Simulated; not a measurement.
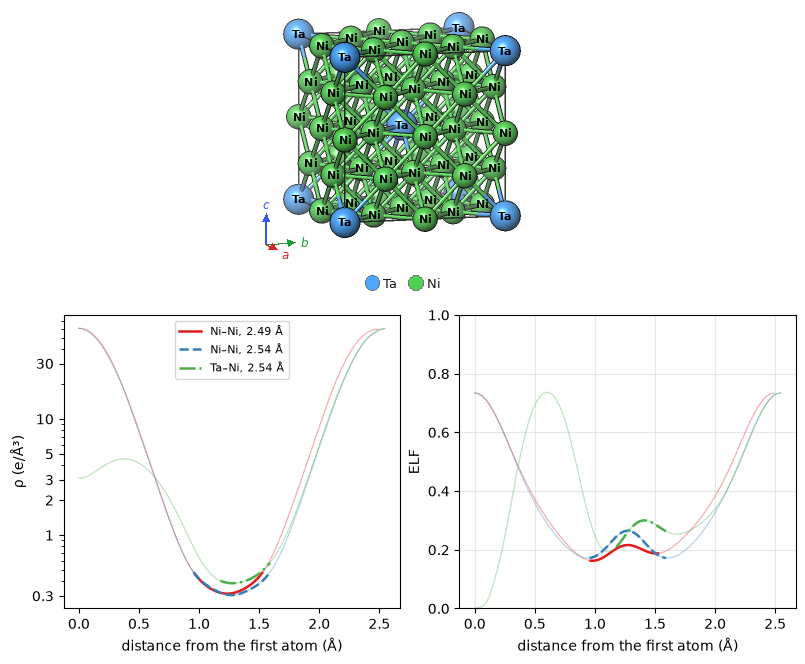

TaNi$_{15}$. Valence charge density (pseudo) and electron localisation function along straight lines between neighbouring atoms. Thin, pale parts lie inside the atomic spheres. The structure is drawn too.

Space group Im-3m; a generated structure, not necessarily the stable one; spin-polarised.

Method: DFT PBE, scalar-relativistic, plane waves, PAW.

In a PAW calculation such maps are meaningful between the atoms, not at the nuclei.

Input file:

```
crystal:
  lattice:
    - [-3.560109456, 3.560109456, -3.560109456]
    - [-3.560109456, -3.560109456, 3.560109456]
    - [3.560109456, 3.560109456, 3.560109456]
  atoms:
    - { symbol: Ta, position: [0.0, 0.0, 0.0] }
    - { symbol: Ni, position: [0.7472713793, 0.2527286207, 0.0], spin: 0.44 }
    - { symbol: Ni, position: [0.7472713793, 0.0, 0.2527286207], spin: 0.44 }
    - { symbol: Ni, position: [0.5, 0.5, 0.0], spin: 0.58 }
    - { symbol: Ni, position: [0.5054572413, 0.2527286207, 0.2527286207], spin: 0.44 }
    - { symbol: Ni, position: [0.5, 0.0, 0.5], spin: 0.58 }
    - { symbol: Ni, position: [0.2527286207, 0.7472713793, 0.0], spin: 0.44 }
    - { symbol: Ni, position: [0.2527286207, 0.5054572413, 0.2527286207], spin: 0.44 }
    - { symbol: Ni, position: [0.2527286207, 0.2527286207, 0.5054572413], spin: 0.44 }
    - { symbol: Ni, position: [0.2527286207, 0.0, 0.7472713793], spin: 0.44 }
    - { symbol: Ni, position: [0.0, 0.7472713793, 0.2527286207], spin: 0.44 }
    - { symbol: Ni, position: [0.0, 0.5, 0.5], spin: 0.58 }
    - { symbol: Ni, position: [0.0, 0.2527286207, 0.7472713793], spin: 0.44 }
    - { symbol: Ni, position: [0.7472713793, 0.7472713793, 0.4945427587], spin: 0.44 }
    - { symbol: Ni, position: [0.7472713793, 0.4945427587, 0.7472713793], spin: 0.44 }
    - { symbol: Ni, position: [0.4945427587, 0.7472713793, 0.7472713793], spin: 0.44 }
basis:
  ecutwfc: 420
kpoints:
  mp_grid: { grid: [8, 8, 8] }
  band_path: { path: [[0.0, 0.0, 0.0], [0.05, 0.0, 0.0]], npoints: 1 }
hamiltonian:
  xc: pbe
scf:
  occupations: { method: gaussian, width: 0.1 }
  n_extra_bands: 11
output:
  forces: true
  stress: true
  eigenvalues: true
  populations: true
  write_density: true
  write_potential: true
  elf: true
  volumetric_format: npy
magnetization:
  spin_polarized: true
```

Command:

```sh
dft run input.yaml --threads 4 --pin off --max-ram 10240MiB --backend cpu --events-out ev --progress --plain --runs-dir out
```

Below, planes, directions and counts refer to the conventional cell (a = 7.12 Å, b = 7.12 Å, c = 7.12 Å, α = 90.00°, β = 90.00°, γ = 90.00°).

Question: What can be read from the curves?

Answer: Ni–Ni (2.49 Å): ρ is about 0.31 e/Å³ halfway; the ELF is about 0.20 at the midpoint: no localised pair shows between them.
Ni–Ni (2.54 Å): ρ at the midpoint is about 0.3 e/Å³; the ELF is about 0.25 at the midpoint: no shared electron pair shows on this line.
Ta–Ni (2.54 Å): ρ is about 0.39 e/Å³ halfway; the ELF is about 0.25 at the midpoint; no shared electron pair shows on this line.

Timing: the run behind this (16 atoms in its input) took 2.2 min (wall time) on 4 threads of Arm Neoverse N1, with a peak memory of 1.8 GiB. The host was shared with other jobs. The program was a development build.
